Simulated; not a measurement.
# MnCu2GeSe4 (element-swapped structure): how the settings move a single-point run, part 2 of 2

Aim: see which settings change the result for MnCu2GeSe4 (element-swapped structure), by how much, and at what cost.

unnamed code; reference level DFT PBE, plane waves, PAW, scalar-relativistic, no spin polarisation.

### Step 7. Variant: dr2_threshold 1.0e-11, pseudopotentials.source jth, hubbard.sites [{species: Cu, l: d, u_eff: 3.0}], hubbard.double_counting fll

Contents of input.yaml:

```yaml
crystal:
  lattice:
    - [0.0, 5.657128, 0.0]
    - [5.657128, 0.0, 0.0]
    - [2.828564, 2.828564, -5.568809]
  atoms:
    - { symbol: Cu, position: [0.25, 0.75, 0.5] }
    - { symbol: Cu, position: [0.75, 0.25, 0.5] }
    - { symbol: Ge, position: [0.5, 0.5, 0.0] }
    - { symbol: Mn, position: [0.0, 0.0, 0.0] }
    - { symbol: Se, position: [0.3794, 0.3794, 0.7526] }
    - { symbol: Se, position: [0.6206, 0.132, 0.2474] }
    - { symbol: Se, position: [0.868, 0.868, 0.7526] }
    - { symbol: Se, position: [0.132, 0.6206, 0.2474] }
  symmetry: { tolerance: 0.0003 }
kpoints:
  mp_grid: { grid: [4, 4, 4], shift: [0, 0, 0] }
magnetization:
  spin_polarized: false
scf:
  occupations: { method: fermi_dirac }
  convergence: { dr2_threshold: 1.0e-11 }
hamiltonian:
  pseudopotentials: { kind: paw, source: jth }
  xc: pbe
  hubbard: { sites: [{ species: Cu, l: d, u_eff: 3.0 }], double_counting: fll }
basis:
  ecutwfc: 420
output:
  forces: true
  stress: true
  eigenvalues: true
  write_density: true
  write_potential: true
  elf: true
  volumetric_format: npy
```

Run with:

```bash
$ dft run input.yaml --threads 1 --pin off --max-ram 2560MiB --backend cpu --events-out ev --progress --plain --runs-dir out
```

Output:

```text
Warning: basis.ecutwfc = 420 eV is below the records' recommended 1350 eV, and the density's cutoff is lower with it unless basis.ecutrho_ratio is high enough to keep the records' density cutoff: compare with a run at a higher cutoff
Warning: <dir> the checks of this Cu dataset prove no rule for summing its radial tables, as where they were carried onto another mesh than they were made on, and Gregory's rule is taken, under which a leading mesh point left out moves its sums only by what lay on the interval it spanned. That does not make them correct, and they differ from Quantum ESPRESSO's on this file; a re-export a fraction of a mesh step off can move them. hamiltonian.pseudopotentials.radial_quadrature: simpson_from_first_knot sums it by `pw.x`'s rule; on a PAW file no value gives `pw.x`'s numbers. What more to know: hamiltonian.pseudopotentials.radial_quadrature, in the input reference
Warning: <dir> the checks of this Ge dataset prove no rule for summing its radial tables, as where they were carried onto another mesh than they were made on, and Gregory's rule is taken, under which a leading mesh point left out moves its sums only by what lay on the interval it spanned. That does not make them correct, and they differ from Quantum ESPRESSO's on this file; a re-export a fraction of a mesh step off can move them. hamiltonian.pseudopotentials.radial_quadrature: simpson_from_first_knot sums it by `pw.x`'s rule; on a PAW file no value gives `pw.x`'s numbers. What more to know: hamiltonian.pseudopotentials.radial_quadrature, in the input reference
Warning: <dir> the checks of this Mn dataset prove no rule for summing its radial tables, as where they were carried onto another mesh than they were made on, and Gregory's rule is taken, under which a leading mesh point left out moves its sums only by what lay on the interval it spanned. That does not make them correct, and they differ from Quantum ESPRESSO's on this file; a re-export a fraction of a mesh step off can move them. hamiltonian.pseudopotentials.radial_quadrature: simpson_from_first_knot sums it by `pw.x`'s rule; on a PAW file no value gives `pw.x`'s numbers. What more to know: hamiltonian.pseudopotentials.radial_quadrature, in the input reference
Warning: <dir> the checks of this Se dataset prove no rule for summing its radial tables, as where they were carried onto another mesh than they were made on, and Gregory's rule is taken, under which a leading mesh point left out moves its sums only by what lay on the interval it spanned. That does not make them correct, and they differ from Quantum ESPRESSO's on this file; a re-export a fraction of a mesh step off can move them. hamiltonian.pseudopotentials.radial_quadrature: simpson_from_first_knot sums it by `pw.x`'s rule; on a PAW file no value gives `pw.x`'s numbers. What more to know: hamiltonian.pseudopotentials.radial_quadrature, in the input reference
Warning: RAYON_NUM_THREADS=1 ignored (pool sized by the plan → 1); use --threads N
Cu: projections on atomic orbitals take those of the free atom [Ne] 3s2 3p6 3d10 4s1, of charge +0.00 (hamiltonian.pseudopotentials.projection_atoms); the dataset's partial waves leave at most 9.4e-8 of an orbital's norm unspanned inside its sphere
Ge: projections on atomic orbitals take those of the free atom [Ar] 3d10 4s2 4p2, of charge +0.00 (hamiltonian.pseudopotentials.projection_atoms); the dataset's partial waves leave at most 4.1e-8 of an orbital's norm unspanned inside its sphere
Mn: projections on atomic orbitals take those of the free atom [Ne] 3s2 3p6 3d5 4s2, of charge +0.00 (hamiltonian.pseudopotentials.projection_atoms); the dataset's partial waves leave at most 8.5e-5 of an orbital's norm unspanned inside its sphere
Se: projections on atomic orbitals take those of the free atom [Ar 3d10] 4s2 4p4, of charge +0.00 (hamiltonian.pseudopotentials.projection_atoms); the dataset's partial waves leave at most 6.4e-8 of an orbital's norm unspanned inside its sphere
Engine: dft, aarch64-unknown-linux-gnu
Pseudopotentials: kind: paw
Pseudopotential: Cu, paw, valence charge 19, recommended cutoff 1350 eV (normal), Cu.paw
Pseudopotential: Ge, paw, valence charge 14, recommended cutoff 1080 eV (normal), Ge.paw
Pseudopotential: Mn, paw, valence charge 15, recommended cutoff 1290 eV (normal), Mn.paw
Pseudopotential: Se, paw, valence charge 6, recommended cutoff 270 eV (normal), Se.paw
Functional definition: PBE
  parameter kappa = 0.804
  parameter beta = 0.06672455060314922
  exchange = pbe_x(kappa = kappa, mu = beta*pi^2/3)
  correlation = pbe_c(beta = beta)
Crystal: 8 atoms, lattice volume = 178.219 Å³
Basis set: ecut = 420 eV, 3523 PW (Γ), exchange–correlation on 96×96×120 points (8 copies of the dense FFT grid, shifted against one another)
Bands: 55, of which v1, the nominal top of the filled ones, is band 46 counted from 1 (45 counted from 0)
Symmetry: 8 space group operations
Space group: I-42m (ITA 121), of the structure as read, at distance tolerance 1.7e-3 Å
k-points: 13 of 64 (time reversal used)
Non-local potential: Cu, projectors of the file, l = 0: 2, l = 1: 2, l = 2: 2
Non-local potential: Ge, projectors of the file, l = 0: 2, l = 1: 2, l = 2: 2
Non-local potential: Mn, projectors of the file, l = 0: 2, l = 1: 2, l = 2: 2
Non-local potential: Se, projectors of the file, l = 0: 2, l = 1: 2
PAW form: soft (Blöchl's): semilocal exchange-correlation on the pseudo side does not see the compensation charge
PAW one-centre angular grid: Cu, 590 points (default); XC on 64 Gauss nodes
PAW one-centre angular grid: Ge, 590 points (default); XC on 64 Gauss nodes
PAW one-centre angular grid: Mn, 590 points (default); XC on 64 Gauss nodes
PAW one-centre angular grid: Se, 110 points (default); XC on 96 Gauss nodes
Initial density: superposition of atomic densities (chi_scale 0.1, normalization cell, long waves of neutral atoms under a Hubbard term (reshape's long-wave potential 0.02 eV rms, cloud 2.59 Å wide))
Initial wavefunctions: pseudopotential atomic-orbital guess
Functional: x = pbe(κ = 0.804, μ = 0.2195149727645171), c = pbe(β = 0.06672455060314922)
SCF iter   1: F=—  HF=-31744.644979 eV  |F-HF|=—  |Δ(HF+E_count)|=         —  Δρ=9.40e-2  dr2=3.20e1  ethr=3.10e-3  ⟨swp⟩=11.2  Hψ=4097  notcnv=0  defer=6
preconditioner: auto → Kerker (q_TF=auto, 2.439 Å⁻¹)  [metal: Δε(μ)=0.014 eV  Ē_g=7.444 eV  σ=0.100 eV  W_gap=0.04  n_scr=36 (ndim 8)  ℏωp=21.0 eV  f_vac=0.003  D(μ)=6.99/eV (n_scr^D=60)]
SCF iter   2: F=—  HF=-31756.709502 eV  |F-HF|=—  |Δ(HF+E_count)|=    1.21e1  Δρ=2.26e-1  dr2=1.51e2  ethr=3.10e-3  ⟨swp⟩=5.5  Hψ=1831  notcnv=0  defer=17  recentre
SCF iter   3: F=—  HF=-31743.172903 eV  |F-HF|=—  |Δ(HF+E_count)|=    1.35e1  Δρ=2.81e-2  dr2=1.32e0  ethr=3.10e-3  ⟨swp⟩=4.5  Hψ=1759  notcnv=0
SCF iter   4: F=—  HF=-31743.063817 eV  |F-HF|=—  |Δ(HF+E_count)|=   1.09e-1  Δρ=2.91e-2  dr2=3.04e0  ethr=1.45e-3  ⟨swp⟩=2.2  Hψ=1418  notcnv=0  defer=14
SCF iter   5: F=—  HF=-31742.851497 eV  |F-HF|=—  |Δ(HF+E_count)|=   2.12e-1  Δρ=7.77e-3  dr2=1.42e-1  ethr=1.45e-3  ⟨swp⟩=3.2  Hψ=1159  notcnv=0  defer=18
SCF iter   6: F=—  HF=-31742.846921 eV  |F-HF|=—  |Δ(HF+E_count)|=   4.58e-3  Δρ=8.29e-3  dr2=1.65e-1  ethr=1.56e-4  ⟨swp⟩=2.0  Hψ=1338  notcnv=0  defer=18
SCF iter   7: F=—  HF=-31742.838091 eV  |F-HF|=—  |Δ(HF+E_count)|=   8.83e-3  Δρ=2.61e-3  dr2=1.97e-2  ethr=1.56e-4  ⟨swp⟩=2.0  Hψ=828  notcnv=0  defer=18
SCF iter   8: F=—  HF=-31742.837840 eV  |F-HF|=—  |Δ(HF+E_count)|=   2.51e-4  Δρ=1.68e-3  dr2=7.92e-3  ethr=2.17e-5  ⟨swp⟩=1.7  Hψ=843  notcnv=0  defer=13
SCF iter   9: F=—  HF=-31742.837868 eV  |F-HF|=—  |Δ(HF+E_count)|=   2.82e-5  Δρ=6.72e-4  dr2=1.22e-3  ethr=8.70e-6  ⟨swp⟩=2.0  Hψ=746  notcnv=0  defer=13
SCF iter  10: F=—  HF=-31742.838007 eV  |F-HF|=—  |Δ(HF+E_count)|=   1.40e-4  Δρ=3.35e-4  dr2=3.30e-4  ethr=1.34e-6  ⟨swp⟩=2.0  Hψ=1025  notcnv=0  defer=13
SCF iter  11: F=—  HF=-31742.838023 eV  |F-HF|=—  |Δ(HF+E_count)|=   1.51e-5  Δρ=6.59e-5  dr2=1.49e-5  ethr=3.62e-7  ⟨swp⟩=2.1  Hψ=797  notcnv=0  defer=13
SCF iter  12: F=—  HF=-31742.838032 eV  |F-HF|=—  |Δ(HF+E_count)|=   9.42e-6  Δρ=3.09e-5  dr2=3.57e-6  ethr=1.63e-8  ⟨swp⟩=2.0  Hψ=1119  notcnv=0  defer=13
SCF iter  13: F=—  HF=-31742.838046 eV  |F-HF|=—  |Δ(HF+E_count)|=   1.42e-5  Δρ=8.39e-6  dr2=3.53e-7  ethr=3.92e-9  ⟨swp⟩=2.0  Hψ=1052  notcnv=0  defer=13
SCF iter  14: F=—  HF=-31742.838046 eV  |F-HF|=—  |Δ(HF+E_count)|=   1.76e-7  Δρ=1.17e-5  dr2=2.34e-7  ethr=3.87e-10  ⟨swp⟩=2.2  Hψ=1220  notcnv=0  defer=13
SCF iter  15: F=—  HF=-31742.838046 eV  |F-HF|=—  |Δ(HF+E_count)|=   3.08e-9  Δρ=1.19e-5  dr2=3.90e-7  ethr=2.57e-10  ⟨swp⟩=2.0  Hψ=1290  notcnv=0  defer=13
SCF iter  16: F=—  HF=-31742.838046 eV  |F-HF|=—  |Δ(HF+E_count)|=   2.16e-8  Δρ=2.95e-6  dr2=2.27e-8  ethr=2.57e-10  ⟨swp⟩=2.4  Hψ=942  notcnv=0  defer=13
SCF iter  17: F=—  HF=-31742.838046 eV  |F-HF|=—  |Δ(HF+E_count)|=   1.30e-9  Δρ=1.81e-6  dr2=7.99e-9  ethr=2.49e-11  ⟨swp⟩=2.0  Hψ=1143  notcnv=0  defer=13
SCF iter  18: F=—  HF=-31742.838046 eV  |F-HF|=—  |Δ(HF+E_count)|=  1.13e-10  Δρ=4.75e-7  dr2=5.07e-10  ethr=8.78e-12  ⟨swp⟩=2.0  Hψ=730  notcnv=0  defer=13
SCF iter  19: F=—  HF=-31742.838046 eV  |F-HF|=—  |Δ(HF+E_count)|=  1.93e-10  Δρ=2.68e-7  dr2=1.15e-10  ethr=1.00e-12  ⟨swp⟩=2.3  Hψ=1038  notcnv=0  defer=13
SCF iter  20: F=—  HF=-31742.838046 eV  |F-HF|=—  |Δ(HF+E_count)|=  1.20e-10  Δρ=9.92e-8  dr2=2.66e-11  ethr=1.00e-12  ⟨swp⟩=1.0  Hψ=702  notcnv=0  defer=13
SCF iter  21: F=—  HF=-31742.838046 eV  |F-HF|=—  |Δ(HF+E_count)|=  2.55e-11  Δρ=7.31e-8  dr2=1.74e-11  ethr=1.00e-12  ⟨swp⟩=14.0  Hψ=4316  notcnv=0
SCF iter  22: F=-31742.838046 eV  HF=-31742.838046 eV  |F-HF|=1.46e-11  |Δ(HF+E_count)|=  7.28e-12  Δρ=1.07e-8  dr2=2.67e-13  ethr=1.00e-12  ⟨swp⟩=5.0  Hψ=3195  notcnv=0
SCF 1 converged in 22 iterations: F = -31742.838046 eV  dr2 = 2.67e-13
SCF converged after 22 iterations
Free energy (F): -31742.838046 eV
Harris-Foulkes:  -31742.838046 eV  (|F-HF|=1.46e-11)
Internal energy: -31742.561899 eV  (E = F + TS)
E sigma→0 (E₀):  -31742.699973 eV
Entropy (-TS):   -0.276147 eV (-34.518 meV/atom)
Fermi energy:    8.323733 eV
--- Per-component energies (eV) ---
  E_band       = -1495.526024
  E_kinetic    = 1491.361486
  E_local      = -13343.594009  (includes V_loc(G=0)·N_el)
  E_nonlocal   = -2691.228726
  E_hartree    = 5568.334513
  E_xc         = -995.792201
  E_vxc        = -787.341932  (∫ρ·V_xc dr)
  E_hubbard    = 0.463624  (on-site DFT+U / exact-exchange correction)
  E_vhub       = -28.601016  (the Hubbard potential's part of the band-sum identity)
  E_paw        = -13454.709147  (= ΣΔE_a)
  E_vpaw       = 2727.206019  (= ΣTr[D̂ρ^β])
  E_aug_tail   = 0.003114  (compensation charges beyond the density's cutoff)
  E_ewald      = -8317.400554
  E_smearing   = -0.276147  (= −TS)
  E_closure    = 0.000000  (closes the sum)
  Σ components = -31742.838046   (vs F -31742.838046, Δ=0.00e0)
--- Forces (eV/Å), atoms counted from 1 ---
  atom   1  Cu    -0.00000000    -0.00000000     0.00000000
  atom   2  Cu    -0.00000000     0.00000000    -0.00000000
  atom   3  Ge    -0.00000000     0.00000000     0.00000000
  atom   4  Mn     0.00000000     0.00000000     0.00000000
  atom   5  Se    -1.01976323    -1.01976323     0.09158422
  atom   6  Se    -1.01976323     1.01976323    -0.09158422
  atom   7  Se     1.01976323     1.01976323     0.09158422
  atom   8  Se     1.01976323    -1.01976323    -0.09158422
  max |Σ_I F_I| component: 4.44e-16 eV/Å
--- Stress (GPa, compression-positive) ---
       -0.661420       0.000000      -0.000000
        0.000000      -0.661420       0.000000
       -0.000000       0.000000      -0.582462
  P = ⅓ Tr σ = -0.6351 GPa (-6.351 kbar)
--- Band table (eV; the first three rows and the last of 13) ---
  k-point 0: bands = ["-103.2862", "-103.2862", "-70.6625", "-60.6917", "-60.6917", "-60.6912", "-60.6912", "-60.6424", "-60.6423", "-39.4870", "-39.4870", "-39.3245", "-17.1865", "-17.1865", "-17.1862", "-17.1542", "-17.1531", "-6.5132", "-5.0809", "-5.0809", "-5.0682", "-0.6252", "2.9055", "3.1948", "3.4691", "3.6043", "3.6043", "3.7740", "4.0769", "4.0769", "4.1176", "4.8113", "4.8113", "5.0020", "5.1625", "5.1775", "5.3248", "5.3248", "5.3563", "5.3813", "6.5943", "7.0701", "7.0701", "7.3775", "8.1795", "8.8291", "8.9932", "8.9932", "9.0860", "10.2951", "11.3161", "11.9315", "11.9315", "13.0101", "13.0756"]
  k-point 1: bands = ["-103.2861", "-103.2861", "-70.6625", "-60.6914", "-60.6914", "-60.6909", "-60.6909", "-60.6422", "-60.6422", "-39.4867", "-39.4867", "-39.3244", "-17.1864", "-17.1864", "-17.1861", "-17.1542", "-17.1531", "-6.3905", "-5.2735", "-5.0850", "-5.0850", "-0.5268", "2.9725", "3.0317", "3.5073", "3.5799", "3.5799", "3.9365", "4.1517", "4.1517", "4.1835", "4.8596", "4.8596", "5.0031", "5.0888", "5.1726", "5.2789", "5.4343", "5.4343", "5.6779", "6.2650", "7.0500", "7.0500", "7.3702", "8.0427", "8.5716", "8.6774", "8.6774", "9.9325", "10.4180", "11.3222", "11.3222", "11.3843", "12.4039", "12.7582"]
  k-point 2: bands = ["-103.2862", "-103.2860", "-70.6625", "-60.6912", "-60.6912", "-60.6912", "-60.6912", "-60.6417", "-60.6416", "-39.4868", "-39.4868", "-39.3238", "-17.1864", "-17.1864", "-17.1861", "-17.1542", "-17.1531", "-6.2078", "-5.5336", "-5.0891", "-5.0891", "-0.4389", "2.8173", "3.2708", "3.5344", "3.5599", "3.5599", "3.9564", "4.2064", "4.2064", "4.3373", "4.7662", "4.9393", "4.9393", "5.0037", "5.1700", "5.1868", "5.5730", "5.5730", "6.0983", "6.1322", "6.9507", "6.9507", "7.3538", "7.8088", "8.4831", "8.4831", "8.6279", "10.0454", "10.6160", "10.6725", "10.6725", "11.9520", "11.9720", "12.6107"]
  k-point 12: bands = ["-103.2860", "-103.2860", "-70.6625", "-60.6908", "-60.6908", "-60.6908", "-60.6908", "-60.6419", "-60.6419", "-39.4863", "-39.4863", "-39.3241", "-17.1864", "-17.1864", "-17.1862", "-17.1541", "-17.1530", "-6.0111", "-5.3122", "-5.3122", "-5.2782", "-0.4425", "2.5526", "2.6107", "2.6107", "3.9747", "3.9747", "4.0953", "4.1184", "4.3472", "4.4011", "4.4011", "4.4136", "5.0331", "5.0331", "5.4004", "5.4748", "5.4748", "5.7995", "6.4055", "6.4055", "6.7336", "7.2123", "7.9739", "8.0010", "8.4800", "8.7619", "8.7619", "9.4408", "11.1299", "11.5191", "11.5191", "12.6906", "12.6906", "13.4123"]
Occupation matrices written to <dir>
```

Run time: 23 s. Hardware: 1 thread of Arm Neoverse V2, shared host; peak memory 0.51 GiB.

A change of potentials puts the total energy on another scale; the pressure goes from -1.1 to -0.6 GPa and the largest force goes from 1.52 to 1.45 eV/Å. The Hubbard U changed too. The cutoff is far under what these potentials recommend, so these values carry a basis error that can be large.

### Step 8. Comparison

This closing draws on all 2 parts.

```tsv
run	ending	energy change	pressure (GPa)	gap (eV)	force (eV/Å)	cycles	time
reference	converged	0	-1.1	0.00	1.52	8	13 s
1: eigensolver.kind davidson, basis.precision f64	converged	0.0 meV/atom	-1.1	0.00	1.52	8	29 s
2: preconditioner none, ecutwfc 450 eV	converged	-0.5 meV/atom	-1.1	0.00	1.52	9	14 s
3: dr2_threshold 0.0001, ecutrho_ratio 8, xc_grid 4	converged	0.0 meV/atom	-1.1	0.00	1.52	6	23 s
4: dr2_threshold 1.0e-11, pseudopotentials.source jth, hubbard.sites [{species: Cu, l: d, u_eff: 3.0}], hubbard.double_counting fll	converged	not comparable	-0.6	0.00	1.45	22	23 s
```

Times don't compare one to one where runs were asked for different outputs or read a saved state (see the inputs); cycles may leave out searches for a lower state.

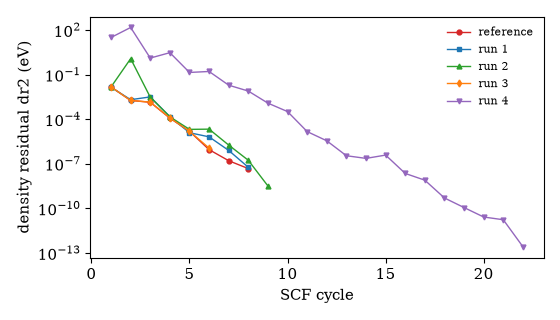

Residual by cycle in the longest SCF loop of each run; runs are numbered as in the table.

What this shows: Of the converged runs whose energies compare with the reference's, «preconditioner none, ecutwfc 450 eV» moves the energy most (-0.5 meV/atom). Run 4 ran under the cutoff that the potentials recommend, as the log warns, so basis error is mixed into its values, and swamps them where the cutoff is far short. A changed U is a change of model: its shifts are not errors of convergence. The reference leaves spin out although Cu and Mn can carry a moment, so its state need not be the lowest.

Caveats on the reference run: its mesh is coarse for a cell with so small a gap or none; the cell is far from equilibrium (forces up to 1.5 eV/Å), so its values aren't those of the relaxed material; the structure is made up and not relaxed.
